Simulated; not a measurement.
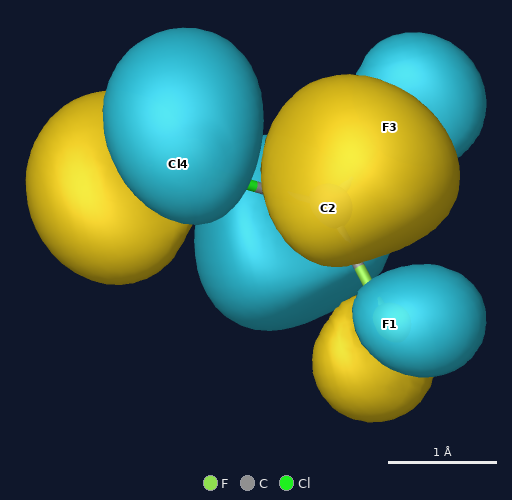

CClF2 (charge +1). One frontier orbital at ±0.1 Å⁻³ᐟ² (yellow and cyan are the two phases), seen at a tilt.

Geometry: PBE0-D4/def2-TZVP.

All numbers below come from RKS PBE0-D4/def2-TZVPP.

Q: Which orbital is it: HOMO or LUMO?

A: The LUMO, at −10.21 eV. By Hirshfeld shares it lies mainly on C2 (about 45 %), Cl4 (about 25 %), F1 (about 15 %) and F3 (about 15 %); it changes sign across the molecular plane (π type); π-antibonding (a node) across C2–Cl4.

Time and hardware: the PBE0-D4/def2-TZVPP run behind this (4 atoms in its input) took 1.6 s of wall time on 2 threads of Arm Neoverse V1. The host was shared with other jobs. The program was a development build.
